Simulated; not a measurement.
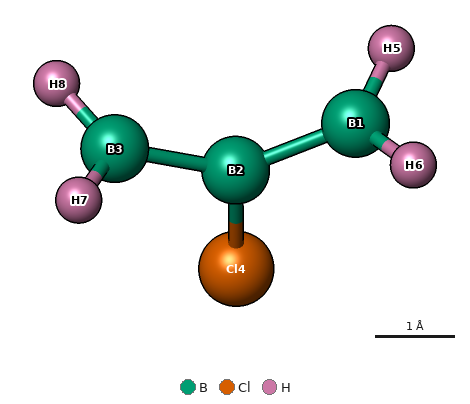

Figure 1. The input geometry (ball-and-stick view, seen at a tilt; atoms are numbered from 1 in the order of the input). Bond lengths as drawn: B–B 1.66 Å, B–Cl 1.80 Å and B–H 1.22 Å.

Nudged elastic band, with input and output: B3H4Cl

System: B3H4Cl.
Method: RKS PBE/def2-SVP.

It belongs to a series of runs on one base structure; here: band between the two ends. Figures and captions count atoms from 1; the log counts them from 0 in places.

The program's output:
```
Engine: dft, aarch64-unknown-linux-gnu
Functional definition: PBE
  parameter kappa = 0.804
  parameter beta = 0.06672455060314922
  exchange = pbe_x(kappa = kappa, mu = beta*pi^2/3)
  correlation = pbe_c(beta = beta)
889 factors; their error is unknown
mean field evaluation 1: about -14596.2206 eV, gradient 3.4e1 eV
mean field evaluation 2: about -14592.3541 eV, gradient 4.9e1 eV
mean field evaluation 4: about -14600.8325 eV, gradient 2.6e0 eV
mean field evaluation 8: about -14600.8562 eV, gradient 1.2e-2 eV
mean field -14600.82296216 eV, -536.5703470660 hartree, gradient 4.6e-5 eV, S^2 0.000000; 0 other end points of the search recorded, 0 dependent functions left out
the calculation of the forces begins
reference -14600.82299779 eV, -536.5703483754 hartree; 18, 18 occupied and 62, 62 virtual orbitals, 889 factors
889 factors; their error is unknown
mean field evaluation 16: about -14596.2256 eV, gradient 3.4e1 eV
mean field -14600.82296295 eV, -536.5703470950 hartree, gradient 7.1e-5 eV, S^2 0.000000; 0 other end points of the search recorded, 0 dependent functions left out
[... from here on the field's lines of each further geometry are left out, up to the last ...]
NEB iter   1: max|band force component| = 2.053e1 eV/Å  barrier→ = 5.0350 eV  barrier← = 5.0350 eV  Δτ_max = 0.1980 Å  (223 SCF iters)
NEB iter   2: max|band force component| = 3.932e0 eV/Å  barrier→ = 0.8447 eV  barrier← = 0.8447 eV  Δτ_max = 0.1915 Å  (203 SCF iters)
NEB iter   3: max|band force component| = 1.845e0 eV/Å  barrier→ = 0.5490 eV  barrier← = 0.5490 eV  Δτ_max = 0.1414 Å  (192 SCF iters)
NEB iter   4: max|band force component| = 6.326e-1 eV/Å  barrier→ = 0.3970 eV  barrier← = 0.3970 eV  Δτ_max = 0.0352 Å  (190 SCF iters)
NEB iter   5: max|band force component| = 2.640e-1 eV/Å  barrier→ = 0.3953 eV  barrier← = 0.3953 eV  CI = image 4  Δτ_max = 0.0218 Å  (186 SCF iters)
NEB iter   6: max|band force component| = 6.463e-2 eV/Å  barrier→ = 0.3951 eV  barrier← = 0.3951 eV  CI = image 4  Δτ_max = 0.0217 Å  (191 SCF iters)
NEB iter   7: max|band force component| = 5.621e-2 eV/Å  barrier→ = 0.3950 eV  barrier← = 0.3950 eV  CI = image 4  Δτ_max = 0.0276 Å  (187 SCF iters)
NEB iter   8: max|band force component| = 5.579e-2 eV/Å  barrier→ = 0.3950 eV  barrier← = 0.3950 eV  CI = image 4  Δτ_max = 0.0243 Å  (180 SCF iters)
the calculation of the forces begins
reference -14600.78192228 eV, -536.5688388785 hartree; 18, 18 occupied and 62, 62 virtual orbitals, 889 factors
889 factors; their error is unknown
mean field evaluation 640: about -14600.3595 eV, gradient 5.2e0 eV
mean field -14600.42796733 eV, -536.5558312740 hartree, gradient 2.0e-5 eV, S^2 0.000000; 1 other end points of the search recorded, 0 dependent functions left out
the calculation of the forces begins
reference -14600.42800163 eV, -536.5558325345 hartree; 18, 18 occupied and 62, 62 virtual orbitals, 889 factors
NEB iter   9: max|band force component| = 2.522e-2 eV/Å  barrier→ = 0.3950 eV  barrier← = 0.3950 eV  CI = image 4  Δτ_max = 0.0000 Å  (358 SCF iters)
```

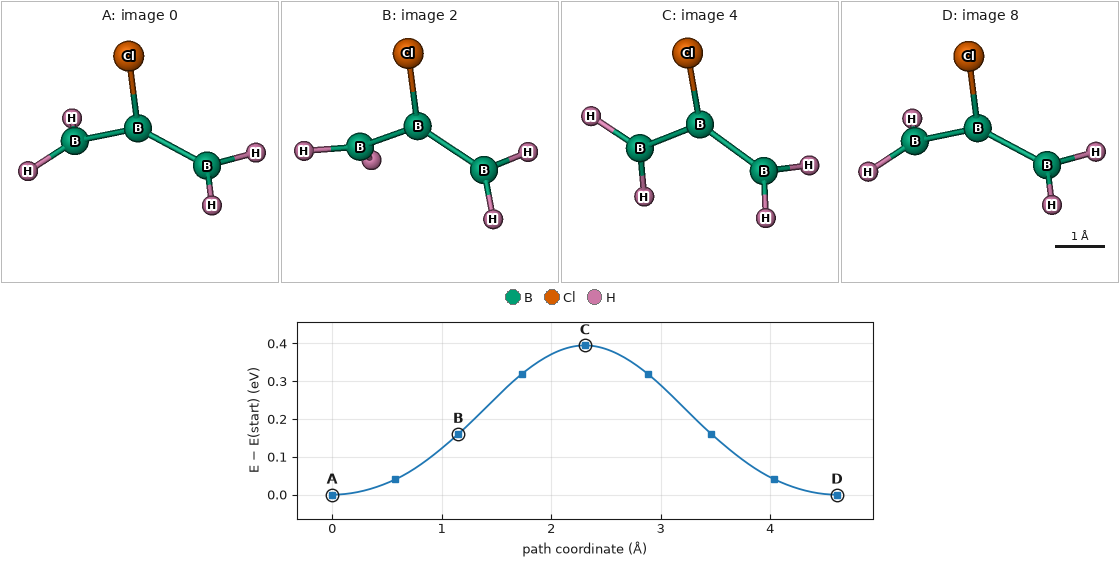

Figure 2. Images of the last band (counted from 0; ball-and-stick, seen at an oblique angle) above the energy along the path; the line is a cubic interpolation that uses the forces. The highest image is number 4, 0.395 eV above the start and 0.395 eV above the end (the climbing image); start and end have the same energy. The path is 4.61 Å long. The band converged in 9 iterations.

```
Total energy: -14600.42800163 eV, -536.5558325345 hartree
Atom 0 at    -0.304997     1.289168    -0.650968 Å, force     0.001055     0.000870    -0.001911 eV/Å
Atom 1 at    -0.446448    -0.319538    -0.320534 Å, force     0.002103    -0.001285     0.002280 eV/Å
Atom 2 at     0.649594    -0.969895     0.879384 Å, force    -0.001435    -0.001562    -0.000647 eV/Å
Atom 3 at    -1.604377    -1.423830    -1.077107 Å, force    -0.000211     0.000889    -0.000503 eV/Å
Atom 4 at    -0.876398     2.144154     0.010227 Å, force    -0.000875     0.000134     0.000293 eV/Å
Atom 5 at     0.495522     1.716258    -1.470622 Å, force    -0.001132     0.000582    -0.000134 eV/Å
Atom 6 at     1.480261    -0.285005     1.450890 Å, force     0.000658     0.000528     0.000019 eV/Å
Atom 7 at     0.606844    -2.151322     1.178720 Å, force    -0.000163    -0.000156     0.000604 eV/Å
Dipole moment:     0.042375     0.035790     0.029099 e Å
this run last wrote the band of iteration 9 to [file]
```

The last band as extended XYZ (Å, eV, eV/Å):
```
8
Properties=species:S:1:pos:R:3:forces:R:3 image=0 energy=-14600.82296
B    -0.3990    1.3954   -0.5921   -0.0010   0.0094  -0.0018
B    -0.1873   -0.2097   -0.2090   -0.0046  -0.0054  -0.0053
B     0.6905   -1.0641    0.9172    0.0049  -0.0048   0.0066
Cl   -1.1454   -1.2994   -1.2772    0.0032   0.0039   0.0037
H    -1.2944    2.0574   -0.0956   -0.0005  -0.0022   0.0002
H     0.3021    1.9515   -1.4202    0.0002  -0.0021  -0.0003
H     1.8153   -1.4682    0.6761   -0.0010   0.0006  -0.0016
H     0.2183   -1.3628    2.0008   -0.0013   0.0006  -0.0014
8
Properties=species:S:1:pos:R:3:forces:R:3 image=1 energy=-14600.78264
B    -0.3999    1.3406   -0.5539    0.0054   0.0024  -0.0071
B    -0.3108   -0.2976   -0.2679    0.0169   0.0139   0.0015
B     0.6627   -1.0192    0.8815   -0.0023  -0.0116   0.0080
Cl   -1.2505   -1.3777   -1.3402    0.0301   0.0064  -0.0118
H    -1.1160    2.1383    0.0219   -0.0409  -0.0165  -0.0038
H     0.3538    1.7910   -1.4041   -0.0119   0.0295   0.0109
H     1.8744   -1.0759    0.7673    0.0111  -0.0880  -0.0430
H     0.1863   -1.4995    1.8954   -0.0084   0.0639   0.0452
8
Properties=species:S:1:pos:R:3:forces:R:3 image=2 energy=-14600.66218
B    -0.3939    1.3190   -0.5472   -0.0206   0.0073   0.0172
B    -0.3814   -0.3215   -0.2934    0.0295  -0.0078   0.0023
B     0.6566   -0.9909    0.8627   -0.0030  -0.0038  -0.0022
Cl   -1.3427   -1.4211   -1.3123    0.0704   0.0058  -0.0558
H    -0.9854    2.1884    0.0628   -0.0439  -0.0043   0.0139
H     0.3810    1.6986   -1.4178   -0.0268   0.0131   0.0194
H     1.8370   -0.7030    0.9481    0.0618  -0.1219  -0.1079
H     0.2287   -1.7695    1.6971   -0.0673   0.1116   0.1132
8
Properties=species:S:1:pos:R:3:forces:R:3 image=3 energy=-14600.50406
B    -0.3634    1.3066   -0.5836   -0.0298   0.0071   0.0275
B    -0.4228   -0.3225   -0.3136    0.0153  -0.0045   0.0014
B     0.6578   -0.9774    0.8659    0.0014  -0.0033  -0.0097
Cl   -1.4629   -1.4374   -1.2196    0.0679  -0.0073  -0.0659
H    -0.9192    2.1857    0.0493   -0.0214   0.0155   0.0193
H     0.4308    1.6902   -1.4361   -0.0267  -0.0069   0.0176
H     1.6960   -0.4306    1.1933    0.0856  -0.0581  -0.1035
H     0.3837   -2.0145    1.4444   -0.0922   0.0575   0.1134
8
Properties=species:S:1:pos:R:3:forces:R:3 image=4 energy=-14600.42797
B    -0.3050    1.2892   -0.6510    0.0011   0.0009  -0.0019
B    -0.4464   -0.3195   -0.3205    0.0021  -0.0013   0.0023
B     0.6496   -0.9699    0.8794   -0.0014  -0.0016  -0.0006
Cl   -1.6044   -1.4238   -1.0771   -0.0002   0.0009  -0.0005
H    -0.8764    2.1442    0.0102   -0.0009   0.0001   0.0003
H     0.4955    1.7163   -1.4706   -0.0011   0.0006  -0.0001
H     1.4803   -0.2850    1.4509    0.0007   0.0005   0.0000
H     0.6068   -2.1513    1.1787   -0.0002  -0.0002   0.0006
8
Properties=species:S:1:pos:R:3:forces:R:3 image=5 energy=-14600.50353
B    -0.2792    1.2842   -0.6748    0.0278  -0.0114  -0.0192
B    -0.4009   -0.3281   -0.3326    0.0014  -0.0029   0.0043
B     0.6432   -0.9719    0.8848   -0.0017   0.0059   0.0105
Cl   -1.5896   -1.4084   -1.0851   -0.0654   0.0245   0.0668
H    -0.9823    2.0387   -0.0111    0.0136  -0.0150  -0.0231
H     0.5182    1.8271   -1.4173    0.0215   0.0069  -0.0305
H     1.1427   -0.2897    1.7622   -0.1141  -0.0136   0.0929
H     0.9479   -2.1519    0.8740    0.1170   0.0055  -0.1016
8
Properties=species:S:1:pos:R:3:forces:R:3 image=6 energy=-14600.66143
B    -0.2804    1.2954   -0.6590    0.0182  -0.0137  -0.0026
B    -0.3377   -0.3322   -0.3331    0.0122   0.0095   0.0066
B     0.6410   -0.9863    0.8810    0.0025   0.0058   0.0225
Cl   -1.5069   -1.3918   -1.1580   -0.0658   0.0232   0.0654
H    -1.0920    1.9614   -0.0268    0.0176   0.0087  -0.0280
H     0.5007    1.9159   -1.3533    0.0166  -0.0140  -0.0469
H     0.7428   -0.4981    1.9930   -0.1331  -0.0939   0.0648
H     1.3326   -1.9643    0.6563    0.1319   0.0744  -0.0817
8
Properties=species:S:1:pos:R:3:forces:R:3 image=7 energy=-14600.78189
B    -0.3236    1.3320   -0.6240   -0.0107   0.0050   0.0199
B    -0.2598   -0.3015   -0.3066    0.0024   0.0104   0.0046
B     0.6610   -1.0207    0.8866    0.0038  -0.0074   0.0015
Cl   -1.3528   -1.3594   -1.2490   -0.0146   0.0122   0.0314
H    -1.1866    1.9659   -0.0344    0.0142   0.0288  -0.0208
H     0.4165    1.9621   -1.3553    0.0034  -0.0220  -0.0421
H     0.3966   -0.8984    2.0696   -0.0557  -0.0826   0.0200
H     1.6487   -1.6801    0.6132    0.0570   0.0556  -0.0145
8
Properties=species:S:1:pos:R:3:forces:R:3 image=8 energy=-14600.82296
B    -0.3986    1.3930   -0.5911   -0.0002  -0.0021   0.0008
B    -0.1870   -0.2127   -0.2079    0.0028   0.0045   0.0032
B     0.6918   -1.0655    0.9189   -0.0010   0.0008  -0.0017
Cl   -1.1508   -1.2878   -1.2847   -0.0017  -0.0025  -0.0022
H    -1.2964    2.0532   -0.0967    0.0001   0.0004  -0.0005
H     0.3017    1.9475   -1.4209   -0.0005   0.0005  -0.0004
H     0.2212   -1.3622    2.0038    0.0002  -0.0003   0.0001
H     1.8181   -1.4655    0.6785    0.0003  -0.0012   0.0006
```

This output came from the following input.

The input:
```yaml
crystal:
  periodic: [false, false, false]
  atoms:
    - { symbol: B, position_ang: [-0.398981, 1.39537, -0.592105] }
    - { symbol: B, position_ang: [-0.187298, -0.20975, -0.208959] }
    - { symbol: B, position_ang: [0.690479, -1.064078, 0.91715] }
    - { symbol: Cl, position_ang: [-1.145425, -1.299425, -1.277243] }
    - { symbol: H, position_ang: [-1.294418, 2.057351, -0.095596] }
    - { symbol: H, position_ang: [0.302105, 1.951479, -1.420214] }
    - { symbol: H, position_ang: [1.815258, -1.46818, 0.676141] }
    - { symbol: H, position_ang: [0.21828, -1.362777, 2.000816] }
basis:
  gaussian: { orbitals: def2-SVP }
hamiltonian:
  xc: pbe
neb:
  order_check: false
  images: 7
  f_tol: 0.05
  max_iterations: 60
  final_atoms:
    - { symbol: B, position_ang: [-0.39861188, 1.39304508, -0.59114675] }
    - { symbol: B, position_ang: [-0.18702194, -0.21268925, -0.20785733] }
    - { symbol: B, position_ang: [0.69178879, -1.06554483, 0.91892233] }
    - { symbol: Cl, position_ang: [-1.15083997, -1.28778059, -1.28468898] }
    - { symbol: H, position_ang: [-1.29644695, 2.05319498, -0.09669232] }
    - { symbol: H, position_ang: [0.30174122, 1.94746789, -1.42090599] }
    - { symbol: H, position_ang: [0.22124637, -1.36220004, 2.00380887] }
    - { symbol: H, position_ang: [1.81814437, -1.46550324, 0.67855017] }
  initial_path:
    images:
      - { positions_ang: [[-0.398981, 1.39537, -0.592105], [-0.187298, -0.20975, -0.208959], [0.690479, -1.064078, 0.91715], [-1.145425, -1.299425, -1.277243], [-1.294418, 2.057351, -0.095596], [0.302105, 1.951479, -1.420214], [1.815258, -1.46818, 0.676141], [0.21828, -1.362777, 2.000816]] }
      - { positions_ang: [[-0.36689637, 1.35923641, -0.59704171], [-0.24272111, -0.24520973, -0.22960416], [0.67582013, -1.03388736, 0.8954337], [-1.2547425, -1.31446384, -1.22817029], [-1.17987652, 2.05790974, -0.0672782], [0.34135826, 1.8805965, -1.42220149], [1.71358189, -1.16687254, 0.85306694], [0.31347622, -1.53731918, 1.79578521]] }
      - { positions_ang: [[-0.33481173, 1.32310281, -0.60197843], [-0.29814421, -0.28066945, -0.25024931], [0.66116125, -1.00369671, 0.87371739], [-1.36405999, -1.32950269, -1.17909759], [-1.06533505, 2.05846848, -0.0389604], [0.38061152, 1.809714, -1.42418897], [1.61190578, -0.86556507, 1.02999288], [0.40867244, -1.71186137, 1.59075442]] }
      - { positions_ang: [[-0.3027271, 1.28696922, -0.60691514], [-0.35356732, -0.31612918, -0.27089447], [0.64650238, -0.97350607, 0.85200109], [-1.47337749, -1.34454153, -1.13002488], [-0.95079357, 2.05902722, -0.01064259], [0.41986478, 1.7388315, -1.42617646], [1.51022968, -0.56425761, 1.20691882], [0.50386866, -1.88640355, 1.38572363]] }
      - { positions_ang: [[-0.27064247, 1.25083563, -0.61185185], [-0.40899043, -0.35158891, -0.29153963], [0.6318435, -0.94331543, 0.83028478], [-1.58269498, -1.35958037, -1.08095218], [-0.8362521, 2.05958596, 0.01767521], [0.45911803, 1.667949, -1.42816394], [1.40855357, -0.26295014, 1.38384476], [0.59906488, -2.06094574, 1.18069285]] }
      - { positions_ang: [[-0.30263482, 1.28638799, -0.60667558], [-0.35349831, -0.31686399, -0.27061905], [0.64682982, -0.97387278, 0.85244417], [-1.47473123, -1.34163043, -1.13188638], [-0.95130081, 2.05798821, -0.01091667], [0.41977383, 1.73782872, -1.42634945], [1.11172677, -0.53776262, 1.53883579], [0.90383475, -1.91208511, 1.05515718]] }
      - { positions_ang: [[-0.33462718, 1.32194035, -0.6014993], [-0.29800619, -0.28213908, -0.24969848], [0.66181614, -1.00443013, 0.87460356], [-1.36676747, -1.32368048, -1.18282058], [-1.06634953, 2.05639047, -0.03950856], [0.38042963, 1.80770844, -1.42453497], [0.81489997, -0.81257509, 1.69382682], [1.20860463, -1.76322449, 0.92962151]] }
      - { positions_ang: [[-0.36661953, 1.35749272, -0.59632302], [-0.24251407, -0.24741417, -0.22877791], [0.67680247, -1.03498748, 0.89676294], [-1.25880372, -1.30573053, -1.23375478], [-1.18139824, 2.05479273, -0.06810044], [0.34108542, 1.87758816, -1.42272048], [0.51807317, -1.08738757, 1.84881784], [1.5133745, -1.61436386, 0.80408584]] }
      - { positions_ang: [[-0.39861188, 1.39304508, -0.59114675], [-0.18702194, -0.21268925, -0.20785733], [0.69178879, -1.06554483, 0.91892233], [-1.15083997, -1.28778059, -1.28468898], [-1.29644695, 2.05319498, -0.09669232], [0.30174122, 1.94746789, -1.42090599], [0.22124637, -1.36220004, 2.00380887], [1.81814437, -1.46550324, 0.67855017]] }
```

Run as:
```bash
dft run input.yaml --threads 1 --pin off --max-ram 2048MiB --backend cpu --events-out ev --progress --plain --runs-dir out
```

Results in brief:

| quantity | value |
| --- | --- |
| outcome | converged |
| highest image above the start | 0.395 eV |
| highest image above the end | 0.395 eV |
| hardware | 1 thread of Arm Neoverse N1, 16 GiB of memory available, shared host |
| wall time | 3.6 min |
| peak memory | 0.15 GiB |

Whether the highest image is a saddle point, and of what order, was not checked.
